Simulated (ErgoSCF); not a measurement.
**[S3]−: a chain of runs**

We compute the energy (UCAM-B3LYP/6-31G*), then the energy (UCAM-B3LYP/6-31G*), then a single-point energy (UCAM-B3LYP/6-31G*) of [S3]−. The setting varied is the sparse threshold. 

The results are computed with ErgoSCF 3.8.

3 further runs of the same task are left out: 3 set aside as unsound or not needed.

**1. The molecule**

[S3]−: 3 atoms, total charge -1, spin state doublet. The shape is that of a GFN2-xTB optimisation.

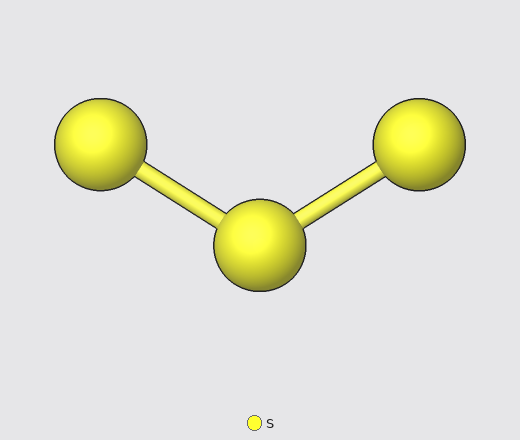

The structure, seen from a chosen angle (sulfur yellow).

**2. The energy at UCAM-B3LYP/6-31G(d) (spherical functions, sparse threshold 1e-06) (run 4)**

Input file job.ego:

```
# Camb3lyp on S3
set_nthreads(1)
molecule_inline
S   -2.11131541   0.55824399   2.39188305
S    0.75042914   1.10528191   0.02978208
S    1.36086737  -1.66354480  -2.42166513
EOF
basis = "6-31G*"
scf.max_number_of_iterations = 70
charge = -1
mat.sparse_threshold = 1e-06
spin_polarization = 1
scf.convergence_threshold = 1e-06
scf.output_mulliken_pop = 1
tmpdir = "."
run "Camb3lyp"
```

The basis set 6-31G* is read from a file made from the Basis Set Exchange's data (not shown).

The run is started by

```sh
$ ergo job.ego
```

Output (excerpt; [...] marks lines left out):

```text
[...]
INSC SCF_general constructor, number of basis functions: 54
[...]
INSC Energy   1 =       -759.32443790586
[...]
INDE PURIFICATION CONVERGED after 43 iterations
[...]
INDE PURIFICATION CONVERGED after 39 iterations
[...]
INDE PURIFICATION CONVERGED after 31 iterations
[...]
INDE E(LUMO) - E(HOMO) <=          0.21143177489 =          5.75335171872 eV
[...]
INSC Energy  13 =      -1194.59721170806  ( diff     -0.000000001195531 )
[...]
RESC CONVERGED after  13 iterations.
RESC FINAL ENERGY:      -1194.59721170806
RESC FINAL <S2> =          0.75312922575
[...]
INSC SCF: dipole_moment_x [atomic units] =       0.30275407
INSC SCF: dipole_moment_y [atomic units] =       0.44302500
INSC SCF: dipole_moment_z [atomic units] =       0.01006571
[...]
```

Run time: 17 s. Hardware: 1 thread of Arm Neoverse V2, shared host; peak memory 0.26 GiB.

**3. A single-point energy at UCAM-B3LYP/6-31G(d) (spherical functions, sparse threshold 1e-08) (run 5)**

Changes to job.ego since step 2:

```diff
@@ -10,3 +10,3 @@
 charge = -1
-mat.sparse_threshold = 1e-06
+mat.sparse_threshold = 1e-08
 spin_polarization = 1
```

The basis set 6-31G* is read from a file made from the Basis Set Exchange's data (not shown).

The run is started by

```sh
$ ergo job.ego
```

Output (excerpt; [...] marks lines left out):

```text
[...]
INSC SCF_general constructor, number of basis functions: 54
[...]
INSC Energy   1 =       -759.32443790586
[...]
INDE PURIFICATION CONVERGED after 43 iterations
[...]
INDE PURIFICATION CONVERGED after 39 iterations
[...]
INDE PURIFICATION CONVERGED after 31 iterations
[...]
INDE E(LUMO) - E(HOMO) <=          0.21143177489 =          5.75335171872 eV
[...]
INSC Energy  13 =      -1194.59721170806  ( diff     -0.000000001195531 )
[...]
RESC CONVERGED after  13 iterations.
RESC FINAL ENERGY:      -1194.59721170806
RESC FINAL <S2> =          0.75312922575
[...]
INSC SCF: dipole_moment_x [atomic units] =       0.30275407
INSC SCF: dipole_moment_y [atomic units] =       0.44302500
INSC SCF: dipole_moment_z [atomic units] =       0.01006571
[...]
```

Wall time 17 s (1 thread of Arm Neoverse V2, shared host); peak memory 0.26 GiB.

**4. A single-point energy at UCAM-B3LYP/6-31G(d) (spherical functions, sparse threshold 1e-10) (run 6)**

Changes to job.ego since step 3:

```diff
@@ -10,3 +10,3 @@
 charge = -1
-mat.sparse_threshold = 1e-08
+mat.sparse_threshold = 1e-10
 spin_polarization = 1
```

The basis set 6-31G* is read from a file made from the Basis Set Exchange's data (not shown).

The run is started by

```sh
$ ergo job.ego
```

Output (excerpt; [...] marks lines left out):

```text
[...]
INSC SCF_general constructor, number of basis functions: 54
[...]
INSC Energy   1 =       -759.32443790586
[...]
INDE PURIFICATION CONVERGED after 43 iterations
[...]
INDE PURIFICATION CONVERGED after 39 iterations
[...]
INDE PURIFICATION CONVERGED after 31 iterations
[...]
INDE E(LUMO) - E(HOMO) <=          0.21143177489 =          5.75335171872 eV
[...]
INSC Energy  13 =      -1194.59721170806  ( diff     -0.000000001195531 )
[...]
RESC CONVERGED after  13 iterations.
RESC FINAL ENERGY:      -1194.59721170806
RESC FINAL <S2> =          0.75312922575
[...]
INSC SCF: dipole_moment_x [atomic units] =       0.30275407
INSC SCF: dipole_moment_y [atomic units] =       0.44302500
INSC SCF: dipole_moment_z [atomic units] =       0.01006571
[...]
```

Run time: 17 s. Hardware: 1 thread of Arm Neoverse V2, shared host; peak memory 0.26 GiB.

**5. Outcome**

| quantity | value |
| --- | --- |
| run 4, UCAM-B3LYP/6-31G*: total energy | -1194.59721 Eh |
| run 4, UCAM-B3LYP/6-31G*: ⟨S²⟩ | 0.753 |

Mulliken charges (run 5, UCAM-B3LYP/6-31G*) run from -0.50 on S1 to -0.00 on S2; they depend strongly on the basis.
